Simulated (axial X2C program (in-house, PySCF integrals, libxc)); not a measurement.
## Relativistic diatomic calculation for HfNa⁺

System: HfNa⁺, single determinant with Ω = 3.
Method: HF, two-component X2C with atomic mean-field Coulomb and Gaunt terms, Hf dyall-cv3z, Na dyall-cv3z (cores contracted) (axial X2C program (in-house, PySCF integrals, libxc)).

Input:
```
{"zs": [72, 11], "q": 1, "bas": ["dyall-cv3z", "dyall-cv3z"], "levels": ["PBE0", "HF", "BLYP"], "cc": true, "r0": 3.07, "thr": -1.0, "nmax": 90, "npts": 10, "nst": 2, "ntry": 6}
```

The line is the task of a batch: nuclear charges, charge, bases, the levels to run, a first guess of the distance and further settings. This report covers HF with spin-orbit coupling. The log is that of the reference distance 3.414 Å.

Hardware: 1 thread of Intel Xeon @ 2.50GHz (Skylake/Cascade Lake), 128 GiB of memory available, shared host.

The run was one of a batch that the task file lists, launched with:
```bash
python <driver script> task.json out
```

Output:
```
two-component X2C + atomic mean field  HF
basis functions 257  fitting functions 1238  grid points 5087
iter        total energy     max residual
   1     -15233.241883925     8.25e-01
   2     -15233.283809443     3.26e-02
   3     -15233.284637259     3.84e-02
   4     -15233.289414505     2.39e-03
   5     -15233.289733398     1.60e-03
   6     -15233.289918594     1.12e-03
   7     -15233.290054790     8.66e-04
   8     -15233.290123005     7.00e-04
   9     -15233.290175410     5.64e-04
  10     -15233.290209401     5.19e-04
  11     -15233.290240043     4.57e-04
  12     -15233.290267837     4.00e-04
  13     -15233.290295420     3.57e-04
  14     -15233.290317572     3.51e-04
  15     -15233.290336670     3.55e-04
  16     -15233.290345343     3.50e-04
  17     -15233.290348234     3.44e-04
  18     -15233.290350185     3.41e-04
  19     -15233.290351073     3.39e-04
  20     -15233.290349967     3.37e-04
  21     -15233.290347535     3.35e-04
  22     -15233.290341882     3.32e-04
  23     -15233.290319962     3.46e-04
  24     -15233.290292590     3.65e-04
  25     -15233.290244057     4.19e-04
  26     -15233.290214751     3.97e-04
  27     -15233.290153546     4.71e-04
  28     -15233.290125887     4.20e-04
  29     -15233.290085216     4.98e-04
  30     -15233.290070682     4.30e-04
  31     -15233.290039520     4.48e-04
  32     -15233.289969912     5.69e-04
  33     -15233.289938516     4.81e-04
  34     -15233.289902472     4.29e-04
  35     -15233.289859227     4.06e-04
  36     -15233.289894303     2.78e-04
  37     -15233.289968460     3.57e-04
  38     -15233.289948817     2.70e-04
  39     -15233.289928824     2.42e-04
  40     -15233.289839928     4.70e-04
  41     -15233.289677223     6.66e-04
  42     -15233.289615676     4.69e-04
  43     -15233.289725818     4.43e-04
  44     -15233.289758822     4.16e-04
  45     -15233.289806491     4.03e-04
  46     -15233.289779720     3.52e-04
  47     -15233.289851469     3.98e-04
  48     -15233.289858131     3.45e-04
  49     -15233.289943448     4.18e-04
  50     -15233.289897706     2.75e-04
  51     -15233.289872722     2.64e-04
  52     -15233.289897677     3.10e-04
  53     -15233.289989853     4.06e-04
  54     -15233.289985761     3.26e-04
  55     -15233.289972110     2.91e-04
  56     -15233.289977518     3.02e-04
  57     -15233.290029769     3.42e-04
  58     -15233.289994168     2.42e-04
  59     -15233.289981816     2.87e-04
  60     -15233.290039949     3.31e-04
  61     -15233.290021100     2.64e-04
  62     -15233.289955670     4.45e-04
  63     -15233.289864454     6.24e-04
  64     -15233.289975662     3.40e-04
  65     -15233.290028771     3.63e-04
  66     -15233.290083456     4.02e-04
  67     -15233.290091544     3.46e-04
  68     -15233.290091448     3.19e-04
  69     -15233.290039060     3.57e-04
  70     -15233.289994627     4.09e-04
  71     -15233.289972997     3.38e-04
  72     -15233.290000387     2.73e-04
  73     -15233.289978683     2.48e-04
  74     -15233.289941117     3.63e-04
  75     -15233.289937239     2.62e-04
  76     -15233.289945104     2.48e-04
  77     -15233.289928729     2.47e-04
  78     -15233.290013216     3.73e-04
  79     -15233.289976266     2.39e-04
  80     -15233.289979130     2.54e-04
NOT converged
one-electron -21143.01665799  Coulomb 6121.50104581  exact exchange -321.81034507  xc functional 0.00000000  nuclear repulsion 122.76167283  atomic mean-field constant -12.72569472
```

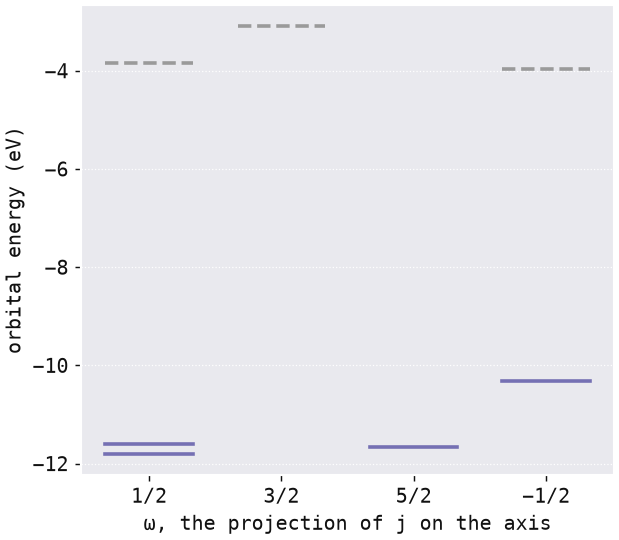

Fig. 1: Orbital energies near the frontier at 3.41 Å, filled (solid) and empty (dashed). The highest filled spinor (−1/2; 64 % Hf s, 17 % Na s) lies at −10.32 eV, the lowest empty one (−1/2; 45 % Na s, 37 % Hf p) at −3.96 eV.

What the run reported:

- outcome: not converged
- wall time: 30 s
- peak memory: 0.54 GiB

Diagnosis:

The run did not meet its convergence test, so its last values are not results. Hartree–Fock lacks correlation, so it usually binds too weakly. To bear in mind: some points did not converge.
